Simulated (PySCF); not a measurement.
# C5H5N: runs on many settings, part 2 of 2

PySCF 2.14.0. Atoms count from 0.

## (4) J couplings: BP86/aug-pcSseg-1

The job: settings as JSON, then the geometry in Å.

```
{"job": {"kind": "j", "xc": "BP86", "basis": "aug-pcSseg-1"}, "charge": 0, "multiplicity": 1}
C      3.645446    -0.340204     0.505404
C      2.470995    -0.316325     0.240345
C      1.144628    -0.281019    -0.054239
C     -0.031706    -0.273805    -0.322673
C     -1.444108    -0.209062    -0.635359
N     -2.144501     0.619195     0.340203
H      4.667120    -0.364032     0.738365
H     -1.866565    -1.219848    -0.579022
H     -1.550098     0.147035    -1.678820
H     -3.128382     0.683942     0.104992
H     -1.757403     1.556792     0.354760
```

With the program's defaults for keys left out, this is: BP86/aug-pcSseg-1 indirect spin-spin coupling, non-relativistic, gas phase.

Output:

```text
coarse grid: 9592 points
cycle   1  E = -248.0052469642  dE =  7.641e-01  |g| = 5.693e-01  |ddm| = 1.132e+01
cycle   2  E = -247.9186781937  dE =  8.657e-02  |g| = 8.253e-01  |ddm| = 4.230e+00
cycle   3  E = -248.0773839784  dE = -1.587e-01  |g| = 2.216e-01  |ddm| = 2.672e+00
cycle   4  E = -248.0865998573  dE = -9.216e-03  |g| = 9.585e-02  |ddm| = 6.500e-01
cycle   5  E = -248.0885653672  dE = -1.966e-03  |g| = 3.178e-02  |ddm| = 2.748e-01
cycle   6  E = -248.0887934799  dE = -2.281e-04  |g| = 1.262e-02  |ddm| = 1.195e-01
cycle   7  E = -248.0888233102  dE = -2.983e-05  |g| = 7.886e-03  |ddm| = 3.743e-02
cycle   8  E = -248.0888415159  dE = -1.821e-05  |g| = 5.595e-04  |ddm| = 2.161e-02
cycle   9  E = -248.0888415370  dE = -2.113e-08  |g| = 1.893e-04  |ddm| = 3.030e-03
final grid: 93896 points
cycle  10  E = -248.1379698157  dE = -3.349e-05  |g| = 4.518e-03  |ddm| = 5.550e-01
cycle  11  E = -248.1379623007  dE =  7.515e-06  |g| = 7.350e-03  |ddm| = 3.907e-02
cycle  12  E = -248.1379743969  dE = -1.210e-05  |g| = 9.962e-04  |ddm| = 2.227e-02
cycle  13  E = -248.1379745392  dE = -1.423e-07  |g| = 5.892e-04  |ddm| = 3.470e-03
cycle  14  E = -248.1379746123  dE = -7.314e-08  |g| = 2.307e-04  |ddm| = 1.447e-03
cycle  15  E = -248.1379746460  dE = -3.368e-08  |g| = 5.275e-05  |ddm| = 6.066e-04
cycle  16  E = -248.1379746463  dE = -3.073e-10  |g| = 4.031e-05  |ddm| = 2.038e-04
cycle  17  E = -248.1379746468  dE = -4.646e-10  |g| = 6.701e-06  |ddm| = 9.927e-05
converged SCF energy = -248.1379746468

Indirect spin-spin couplings (Hz)
  i      j    bonds     total        FC       PSO       DSO        SD
  0 C    1 C    1    199.554   194.059     5.396     0.099         -
  0 C    2 C    2     15.428    16.265    -0.681    -0.156         -
  0 C    3 C    3     18.179    10.254     8.036    -0.112         -
  0 C    4 C    4     -1.236    -1.473     0.294    -0.057         -
  0 C    5 N    5     -1.183    -1.122    -0.050     0.016    -0.027
  0 C    6 H    1    230.083   230.936    -1.267     0.414         -
  0 C    7 H    5      2.811     2.644     0.371    -0.204         -
  0 C    8 H    5      2.665     2.502     0.364    -0.201         -
  0 C    9 H    6      0.368     0.329     0.261    -0.222         -
  1 C    2 C    1    173.796   176.475    -2.896     0.218         -
  1 C    3 C    2     11.396    11.977    -0.449    -0.132         -
  1 C    4 C    3      4.168     4.136     0.091    -0.059         -
  1 C    5 N    4      1.379     1.385    -0.023     0.013     0.004
  1 C    6 H    2     39.770    35.984     5.000    -1.214         -
  1 C    7 H    4     -3.315    -3.295     0.186    -0.206         -
  1 C    8 H    4     -3.107    -3.088     0.180    -0.199         -
  1 C    9 H    5     -0.340    -0.321     0.236    -0.256         -
  2 C    3 C    1    206.368   200.967     5.233     0.169         -
  2 C    4 C    2      8.324     8.632    -0.192    -0.116         -
  2 C    5 N    3     -2.193    -2.162    -0.029     0.022    -0.022
  2 C    6 H    3      7.784     8.043     0.256    -0.515         -
  2 C    7 H    3      4.944     4.679     0.643    -0.378         -
  2 C    8 H    3      4.638     4.386     0.611    -0.359         -
  2 C    9 H    4      1.749     1.680     0.512    -0.442         -
  3 C    4 C    1     87.522    89.322    -2.023     0.223         -
  3 C    5 N    2     -0.674    -0.825     0.103    -0.005     0.053
  3 C    6 H    4     -0.795    -2.938     2.494    -0.352         -
  3 C    7 H    2    -12.205   -12.007    -0.095    -0.103         -
  3 C    8 H    2     -8.547    -8.327    -0.131    -0.089         -
  3 C    9 H    3     10.860    10.923     0.513    -0.576         -
  3 C   10 H    3      1.753     1.726    -0.037     0.064         -
  4 C    5 N    1    -10.585    -9.499    -0.290    -0.071    -0.726
  4 C    6 H    5      0.789     0.758     0.230    -0.200         -
  4 C    7 H    1    158.563   157.112     0.591     0.861         -
  4 C    8 H    1    150.959   149.446     0.652     0.861         -
  4 C    9 H    2     -0.644    -0.690     0.461    -0.415         -
  4 C   10 H    2     -1.457    -1.529     0.484    -0.412         -
  5 N    6 H    6      0.606     0.616    -0.065     0.060    -0.005
  5 N    7 H    2     -0.744    -0.556    -0.285     0.097     0.000
  5 N    8 H    2     -1.025    -0.976    -0.244     0.151     0.045
  5 N    9 H    1    -64.125   -60.857    -2.673    -0.234    -0.361
  5 N   10 H    1    -67.553   -64.417    -2.543    -0.245    -0.347
  6 H    7 H    6     -1.527    -1.467     0.669    -0.729         -
  6 H    8 H    6     -1.445    -1.384     0.661    -0.721         -
  6 H    9 H    7     -0.260    -0.175     0.679    -0.764         -
  7 H    8 H    2    -14.359   -14.184     2.100    -2.275         -
  7 H    9 H    3      1.300     1.397     0.771    -0.868         -
  7 H   10 H    3     11.297    11.667     3.410    -3.780         -
  8 H    9 H    3      2.131     2.274     0.777    -0.920         -
  8 H   10 H    3      0.998     1.186     0.901    -1.088         -
  9 H   10 H    2     -7.371    -7.747     5.030    -4.654         -
```

It took 28 s on 1 thread of Arm Neoverse V1, shared host; peak memory 0.62 GiB.

This basis has no tight s functions, so the Fermi-contact terms are rough.

In short: J(C0,H6) 230.1 Hz, J(C2,C3) 206.4 Hz, J(C0,C1) 199.6 Hz (means over like pairs).

## (5) NMR shieldings: PBE0/6-31++G**

Same as in step 4 but for these lines:

```diff
@@ -1,2 +1,2 @@
-{"job": {"kind": "j", "xc": "BP86", "basis": "aug-pcSseg-1"}, "charge": 0, "multiplicity": 1}
+{"job": {"kind": "nmr", "xc": "PBE0", "basis": "6-31++G**", "pop": false, "scf": {"conv": 1e-08}}, "charge": 0, "multiplicity": 1}
 C      3.645446    -0.340204     0.505404
```

Method: GIAO PBE0/6-31++G** NMR shielding, non-relativistic, gas phase.

Output:

```text
final grid: 93896 points
cycle   1  E = -247.8177559401  dE =  9.067e-01  |g| = 4.031e-01  |ddm| = 2.376e+03
cycle   2  E = -247.8178657764  dE = -1.098e-04  |g| = 4.113e-01  |ddm| = 2.328e+01
cycle   3  E = -247.8563713837  dE = -3.851e-02  |g| = 1.138e-01  |ddm| = 1.373e+01
cycle   4  E = -247.8588439242  dE = -2.473e-03  |g| = 4.949e-02  |ddm| = 5.076e-01
cycle   5  E = -247.8594000993  dE = -5.562e-04  |g| = 1.439e-02  |ddm| = 2.776e-01
cycle   6  E = -247.8594534594  dE = -5.336e-05  |g| = 2.104e-03  |ddm| = 1.524e-01
cycle   7  E = -247.8594539948  dE = -5.353e-07  |g| = 1.657e-03  |ddm| = 3.070e-02
cycle   8  E = -247.8594547702  dE = -7.754e-07  |g| = 1.852e-04  |ddm| = 9.243e-03
cycle   9  E = -247.8594547789  dE = -8.735e-09  |g| = 6.278e-05  |ddm| = 3.225e-03
converged SCF energy = -247.8594547789

GIAO shielding tensors (ppm)
atom      isotropic    diamagn.    paramagn.     s11        s22        s33       span
  0 C      133.031     278.615    -145.584     64.100     67.851    267.141    203.042
  1 C      130.173     251.761    -121.588     49.550     50.669    290.299    240.749
  2 C      128.519     143.658     -15.139     61.578     65.585    258.396    196.818
  3 C      124.658     363.864    -239.206     35.790     37.420    300.764    264.974
  4 C      162.691     219.928     -57.236    146.650    158.031    183.393     36.743
  5 N      243.998     321.898     -77.900    204.456    254.899    272.638     68.182
  6 H       30.648      37.077      -6.429     25.392     25.430     41.122     15.730
  7 H       28.095      25.348       2.747     23.357     27.642     33.286      9.929
  8 H       27.660      24.948       2.712     21.788     27.647     33.545     11.757
  9 H       31.148      27.360       3.787     23.863     27.903     41.677     17.813
 10 H       31.102      32.778      -1.675     24.487     29.755     39.065     14.578
```

It took 9.1 s on 1 thread of Arm Neoverse V1, shared host; peak memory 0.64 GiB.

Key values: δ C3 73.8, C2 69.9, C1 68.3, C0 65.4, H7 3.97, H6 1.20 ppm (means over like atoms).

## (6) Excited states and response: PBE0/def2-SVPD

Same as in step 5 but for these lines:

```diff
@@ -1,2 +1,2 @@
-{"job": {"kind": "nmr", "xc": "PBE0", "basis": "6-31++G**", "pop": false, "scf": {"conv": 1e-08}}, "charge": 0, "multiplicity": 1}
+{"job": {"kind": "uv", "xc": "PBE0", "basis": "def2-SVPD", "nstates": 6, "ntriplets": 2, "tda": true, "scf": {"aux": "def2-qzvpp-jkfit"}}, "charge": 0, "multiplicity": 1}
 C      3.645446    -0.340204     0.505404
```

Method: TDA PBE0/def2-SVPD, vertical, gas phase, core orbitals frozen in the response.

Output:

```text
final grid: 93896 points
cycle   1  E = -247.6396590019  dE =  8.483e-01  |g| = 3.927e-01  |ddm| = 1.796e+01
cycle   2  E = -247.6386844846  dE =  9.745e-04  |g| = 4.076e-01  |ddm| = 4.166e+00
cycle   3  E = -247.6758838425  dE = -3.720e-02  |g| = 1.140e-01  |ddm| = 2.057e+00
cycle   4  E = -247.6783237929  dE = -2.440e-03  |g| = 5.118e-02  |ddm| = 2.794e-01
cycle   5  E = -247.6789157758  dE = -5.920e-04  |g| = 1.448e-02  |ddm| = 1.534e-01
cycle   6  E = -247.6789690334  dE = -5.326e-05  |g| = 2.127e-03  |ddm| = 8.181e-02
cycle   7  E = -247.6789696392  dE = -6.058e-07  |g| = 1.596e-03  |ddm| = 1.591e-02
cycle   8  E = -247.6789703527  dE = -7.135e-07  |g| = 2.027e-04  |ddm| = 3.297e-03
cycle   9  E = -247.6789703631  dE = -1.049e-08  |g| = 6.680e-05  |ddm| = 7.462e-04
cycle  10  E = -247.6789703643  dE = -1.142e-09  |g| = 1.457e-05  |ddm| = 2.741e-04
cycle  11  E = -247.6789703644  dE = -6.236e-11  |g| = 2.705e-06  |ddm| = 7.494e-05
converged SCF energy = -247.6789703644

Static polarisability (au): isotropic 73.448, principal 45.071 48.627 126.647

Singlet excitations
state   eV       nm        f      main configurations
  1   4.6881    264.5   0.00013   H->L 0.76, H-2->L 0.14
  2   4.9670    249.6   0.00041   H-1->L 0.49, H->L+1 0.41, H-2->L+1 0.08
  3   5.0480    245.6   0.00048   H-1->L+1 0.90
  4   5.6073    221.1   0.00222   H-2->L 0.81, H->L 0.15
  5   5.9207    209.4   0.03087   H-2->L+1 0.69, H->L+1 0.28
  6   6.5572    189.1   0.00775   H->L+2 0.87, H-2->L+2 0.08

Triplet excitations (Tamm-Dancoff, eV): 3.7924 4.1704
```

Run time: 12 s. Hardware: 1 thread of Arm Neoverse V1, shared host; peak memory 0.68 GiB.

Frontier orbitals and where they lie:

```csv
orbital,eV,atoms
HOMO−3,-9.92,"C1 32 %, C2 27 %, C0 19 %"
HOMO−2,-7.56,"N5 46 %, C3 10 %, C0 10 %"
HOMO−1,-7.35,"C0 25 %, C3 25 %, C2 20 %"
HOMO,-7.08,"N5 21 %, C0 15 %, C3 15 %"
LUMO,-0.69,"C0 23 %, C3 20 %, C1 18 %"
LUMO+1,-0.49,"C0 25 %, C3 21 %, C1 20 %"
LUMO+2,0.67,"C4 24 %, C3 14 %, H8 11 %"
```

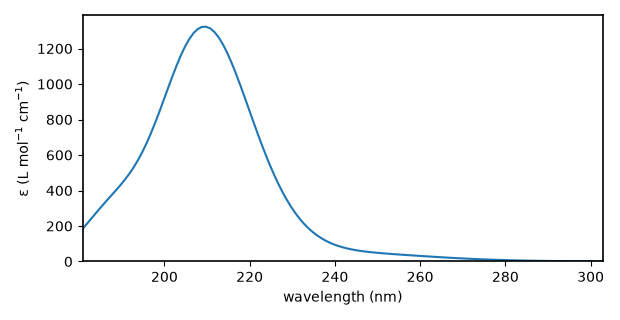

Absorption spectrum: each of the 6 states is a Gaussian band of 0.4 eV half-width at 1/e. Beyond the last state computed it falls off for lack of states.

Ground-state properties from the same run:

```csv
property,computed
dipole moment (D),1.83
polarisability (Å³),10.88
HOMO–LUMO gap (eV),6.39
−ε(HOMO) (eV),7.08
```

## (7) Run by run: spin-spin couplings

Couplings (Hz), each a mean over the pairs like the one named, with basis size and wall time:

| run | C0–H6 | C2–C3 | C0–C1 | C1–C2 | C4–H7 | C3–C4 | N5–H9 | functions | time |
| --- | --- | --- | --- | --- | --- | --- | --- | --- | --- |
| mPW1PW91/cc-pVTZ | 243.6 | 262.8 | 263.1 | 171.6 | 117.8 | 62.6 | -53.1 | 250 | 37 s |
| BP86/aug-pcSseg-1 | 230.1 | 206.4 | 199.6 | 173.8 | 154.8 | 87.5 | -65.8 | 201 | 28 s |

## (8) Side by side: NMR shifts

Shifts (ppm) of some atoms, chosen among heavy atoms and hydrogens apart, means over like atoms, with basis size and wall time:

| run | C3 | C2 | C1 | C0 | C4 | H7 | H6 | functions | time |
| --- | --- | --- | --- | --- | --- | --- | --- | --- | --- |
| X3LYP/def2-SVPD | 69.9 | 65.2 | 62.0 | 59.2 | 33.3 | 4.07 | 1.13 | 160 | 18 s |
| PBE0/6-31++G** | 73.8 | 69.9 | 68.3 | 65.4 | 35.8 | 3.97 | 1.20 | 138 | 9.1 s |

## (9) Outcome

The summary covers parts 1 to 2.

| quantity | value |
| --- | --- |
| largest coupling of the table (mPW1PW91/cc-pVTZ) | 1J(C,C) C0–C1, 263.1 Hz |
| 13C shifts against TMS (X3LYP/def2-SVPD) | 69.9, 65.2, 62.0, 59.2, 33.3 ppm |
| 1H shifts against TMS (X3LYP/def2-SVPD, means over atoms taken as alike) | 4.07, 1.13, 0.75 ppm |
| 15N shifts against NH3 (X3LYP/def2-SVPD) | 29.6 ppm |
| lowest singlet (PBE0/def2-SVPD) | 4.69 eV (264 nm), f = 0.000 |
| brightest single state of those computed | state 5, 5.92 eV, f = 0.031 |
| lowest triplet | 3.79 eV |
| range of J(C0,H6), mean over like pairs | 230.1 to 243.6 Hz |
| range of the shift of C1 | 62.0 to 68.3 ppm |

In words: Single values in the summary come from the first sound run of each kind (mPW1PW91/cc-pVTZ; X3LYP/def2-SVPD; PBE0/def2-SVPD), which need not be the best level. In the run at mPW1PW91/cc-pVTZ, the largest coupling of the table is C0–C1, 263.1 Hz, of which the Fermi-contact term gives 255.1 Hz. At X3LYP/def2-SVPD: Shielding is most anisotropic at C3 (span 272 ppm, paramagnetic term -135 ppm). The lowest singlet, at 4.69 eV, is HOMO→LUMO 0.76, HOMO−2→LUMO 0.14 and is dark; of the 6 states computed, the strongest absorption comes from state 5 at 5.92 eV. The lowest triplet lies 0.90 eV below the lowest singlet. The coupling C0–H6, as a mean over pairs of its kind, runs from 230.1 Hz (BP86/aug-pcSseg-1) to 243.6 Hz (mPW1PW91/cc-pVTZ). In ppm, C1 moves most: its shift spreads over 6.3 ppm, from 62.0 (X3LYP/def2-SVPD) to 68.3 (PBE0/6-31++G**). Most of that comes from the computed reference, not from the atom's own shielding. Couplings from bases without tight functions are rough.
